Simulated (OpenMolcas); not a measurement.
# Excited-state calculation, with input and output: C₂H₃CuF₃N (charge −1)

C₂H₃CuF₃N, charge −1, multiplicity 2, computed with CASPT2/ANO-R1, sfX2C (OpenMolcas 26.06).

The run did not end well. The geometry comes from this level: GFN2-xTB.

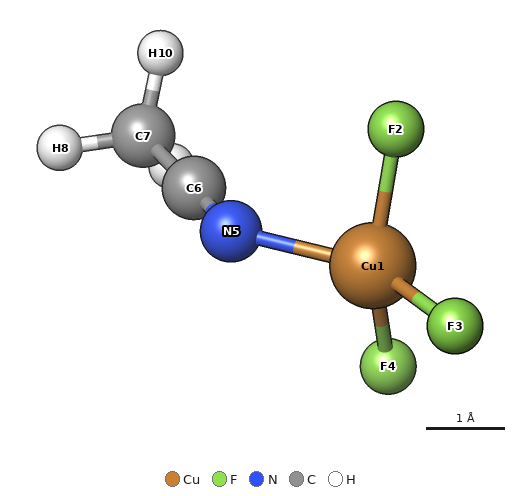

Figure 1. The input geometry (ball-and-stick view, seen at a tilt; atoms are numbered from 1 in the order of the input). Sticks mark near contacts. Bond lengths as drawn: Cu–F 1.84 to 1.85 Å, Cu–N 1.99 Å, C–C 1.42 Å, C–H 1.09 Å and C–N 1.15 Å.

**What the run reported**

| quantity | value |
| --- | --- |
| outcome | ended with an error |
| hardware | 1 thread of Arm Neoverse V1, 24 GiB of memory available, shared host |
| peak memory | 0.087 GiB |

**Diagnosis**

Some settings of this run were drawn to be unusual or wrong (mem set to 2 (from default)). The run ended with an error.

**Input file**
```
>>> EXPORT MOLCAS_PRINT=2
&GATEWAY
BasisSet
Cu.ANO-R1....
Cu1 -0.018390 2.143340 -0.050610 angstrom
End of Basis
BasisSet
F.ANO-R1....
F2 1.727100 1.973670 0.522300 angstrom
F3 0.007790 3.960780 -0.383400 angstrom
F4 -1.800220 2.000720 0.403950 angstrom
End of Basis
BasisSet
N.ANO-R1....
N5 -0.004390 0.284910 -0.768450 angstrom
End of Basis
BasisSet
C.ANO-R1....
C6 0.003610 -0.791800 -0.358680 angstrom
C7 0.018300 -2.139190 0.074660 angstrom
End of Basis
BasisSet
H.ANO-R1....
H8 -0.087730 -2.800510 -0.784310 angstrom
H9 -0.809120 -2.295470 0.765230 angstrom
H10 0.963060 -2.336450 0.579310 angstrom
End of Basis
RICD
Finite
RX2C
&SEWARD
&RASSCF
FileOrb=$CurrDir/step2.RasOrb
Spin=2
Nactel=9 0 0
Inactive=35
Ras2=5
CIRoot=5 5 1
OrbListing=Nothing
&CASPT2
Multistate=all
```

Launch command:
```bash
export MOLCAS_MEM=2
pymolcas step9.input > step9.log
```

**What the program printed**
```
--- Start Module: gateway ---

                                              &GATEWAY

                       available to each process: 2.0 MB of memory, 1 thread

---------------------------------------------------------------------------------------------
  Nr.	 Label		Type		Offset		Length	   Atime	  Address
---------------------------------------------------------------------------------------------
  1	FILETABL    	CHAR	-65845664305928	       26929           5	[0xaaaab4b50060]
  2	DBSC        	CHAR	    -238785368	     1456001          58	[0xe68d89e7c010]
---------------------------------------------------------------------------------------------
Maximal available memory for Molcas = 517070
 ?mma_allo_?D: error: out-of-memory
 label: Shells
  available (kB):          517
  required  (kB):          792

--- Stop Module: gateway /rc=-6 ---

.########################.
.# Non-zero return code #.
.########################.

    Timing: Wall=0.04 User=0.03 System=0.01
```

The OpenMolcas run behind this (10 atoms in its input) lasted 0.26 s of wall time on one thread of Arm Neoverse V1. The machine was shared, so the time is rough.
